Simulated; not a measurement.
## Run report: V3MoS8, single-point calculation (part 1 of 3)

System: V3MoS8 (P-6m2, 12 atoms in the cell).
Method: DFT, PBE, plane waves, PAW, Ueff = 4 eV on V d, spin-polarised.

The structure was made by a generator, so it may or may not be a known phase.

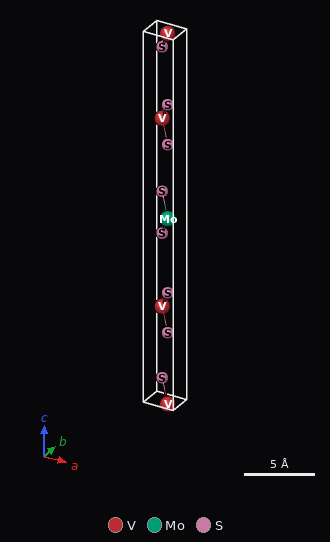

Fig. 1: The structure as given in the input (ball-and-stick view of the cell of the calculation, seen slightly off an axis).

### Key numbers

```json
{"quantity": "outcome", "value": "converged"}
{"quantity": "space group (tolerance 0.01 Å)", "value": "P-6m2 (187)"}
{"quantity": "electrons treated", "value": "101"}
{"quantity": "free energy", "value": "−20921.1573 eV"}
{"quantity": "Fermi energy", "value": "7.161 eV"}
{"quantity": "gap on the k-point mesh", "value": "0.36 eV"}
{"quantity": "net moment of the cell", "value": "2.99 μB"}
{"quantity": "integrated absolute moment", "value": "3.11 μB"}
{"quantity": "pressure", "value": "1.83 GPa"}
{"quantity": "largest force (length of the vector)", "value": "0.034 eV/Å"}
{"quantity": "hardware", "value": "4 threads of Intel Xeon @ 2.70GHz, 189 GiB of memory available, shared host"}
{"quantity": "wall time", "value": "3 min (CPU time 11 min)"}
{"quantity": "peak memory", "value": "1.4 GiB"}
```

Settings chosen away from the usual ones: accuracy set to low; hamiltonian.hubbard set to {"sites": [{"species": "V", "l": "d", "u_eff": 4.0}], "double_counting": "amf"}; basis.ecutwfc removed. These settings are looser than, or depart from, a standard set-up, so the numbers are not reference values for this system. The input asks for low accuracy.

### Input file
```yaml
crystal:
  lattice:
    - [3.181202294, 0.0, 0.0]
    - [-1.590601147, 2.7550020012, 0.0]
    - [0.0, 0.0, 27.6449240579]
  atoms:
    - { symbol: V, position: [0.3333333333, 0.6666666667, 0.7536879079], spin: 0.85 }
    - { symbol: V, position: [0.3333333333, 0.6666666667, 0.2463120921], spin: 0.85 }
    - { symbol: V, position: [0.6666666667, 0.3333333333, 0.0], spin: 0.85 }
    - { symbol: Mo, position: [0.6666666667, 0.3333333333, 0.5] }
    - { symbol: S, position: [0.3333333333, 0.6666666667, 0.9462620945] }
    - { symbol: S, position: [0.3333333333, 0.6666666667, 0.4434540222] }
    - { symbol: S, position: [0.6666666667, 0.3333333333, 0.6999197275] }
    - { symbol: S, position: [0.6666666667, 0.3333333333, 0.1926049664] }
    - { symbol: S, position: [0.3333333333, 0.6666666667, 0.0537379055] }
    - { symbol: S, position: [0.3333333333, 0.6666666667, 0.5565459778] }
    - { symbol: S, position: [0.6666666667, 0.3333333333, 0.8073950336] }
    - { symbol: S, position: [0.6666666667, 0.3333333333, 0.3000802725] }
kpoints:
  mp_grid: { grid: [12, 12, 2] }
hamiltonian:
  xc: pbe
  hubbard: { sites: [{ species: V, l: d, u_eff: 4.0 }], double_counting: amf }
scf:
  occupations: { method: gaussian, width: 0.2 }
output:
  forces: true
  eigenvalues: true
  stress: true
magnetization:
  spin_polarized: true
accuracy: low
```

Command:
```bash
dft run input.yaml --threads 4 --pin off --max-ram 8192MiB --backend cpu --events-out ev --progress --plain --runs-dir out
```

### The program's output
```
V: projections on atomic orbitals take those of the free atom [Ne] 3s2 3p6 3d3 4s2, of charge +0.00 (hamiltonian.pseudopotentials.projection_atoms); the dataset's partial waves leave at most 5.8e-7 of an orbital's norm unspanned inside its sphere
Mo: projections on atomic orbitals take those of the free atom [Ar 3d10] 4s2 4p6 4d5 5s1, of charge +0.00 (hamiltonian.pseudopotentials.projection_atoms); the dataset's partial waves leave at most 6.0e-6 of an orbital's norm unspanned inside its sphere
S: projections on atomic orbitals take those of the free atom [Ne] 3s2 3p4, of charge +0.00 (hamiltonian.pseudopotentials.projection_atoms); the dataset's partial waves leave at most 1.6e-7 of an orbital's norm unspanned inside its sphere
Engine: dft, x86_64-unknown-linux-gnu
Pseudopotentials: kind: paw
Pseudopotential: V, paw, valence charge 13, recommended cutoff 420 eV (normal), V.paw
Pseudopotential: Mo, paw, valence charge 14, recommended cutoff 420 eV (normal), Mo.paw
Pseudopotential: S, paw, valence charge 6, recommended cutoff 420 eV (normal), S.paw
Functional definition: PBE
  parameter kappa = 0.804
  parameter beta = 0.06672455060314922
  exchange = pbe_x(kappa = kappa, mu = beta*pi^2/3)
  correlation = pbe_c(beta = beta)
Crystal: 12 atoms, lattice volume = 242.286 Å³
Basis set: ecut = 420 eV, 4749 PW (Γ), exchange–correlation on 48×48×384 points (8 copies of the dense FFT grid, shifted against one another)
Bands: 64, of which v1, the nominal top of the filled ones, is band 51 counted from 1 (50 counted from 0)
Symmetry: 12 space group operations
Space group: P-6m2 (ITA 187), of the structure as read, at distance tolerance 6.2e-5 Å
Magnetic group: BNS 187.209 (UNI 1439), of the structure as read, at distance tolerance 6.2e-5 Å
k-points: 38 of 288 (time reversal used)
Non-local potential: V, projectors of the file, l = 0: 3, l = 1: 2, l = 2: 3, l = 3: 1
Non-local potential: Mo, projectors of the file, l = 0: 3, l = 1: 2, l = 2: 2, l = 3: 1
Non-local potential: S, projectors of the file, l = 0: 2, l = 1: 2, l = 2: 2
PAW form: soft (Blöchl's): semilocal exchange-correlation on the pseudo side does not see the compensation charge
PAW one-centre angular grid: V, 590 points (default); XC on 64 Gauss nodes
PAW one-centre angular grid: Mo, 590 points (default); XC on 64 Gauss nodes
PAW one-centre angular grid: S, 110 points (default); XC on 64 Gauss nodes
Starting moments: Σ|m| = 2.55 μB on 3 of 12 sites
Initial wavefunctions: pseudopotential atomic-orbital guess
Functional: x = pbe(κ = 0.804, μ = 0.2195149727645171), c = pbe(β = 0.06672455060314922)
```
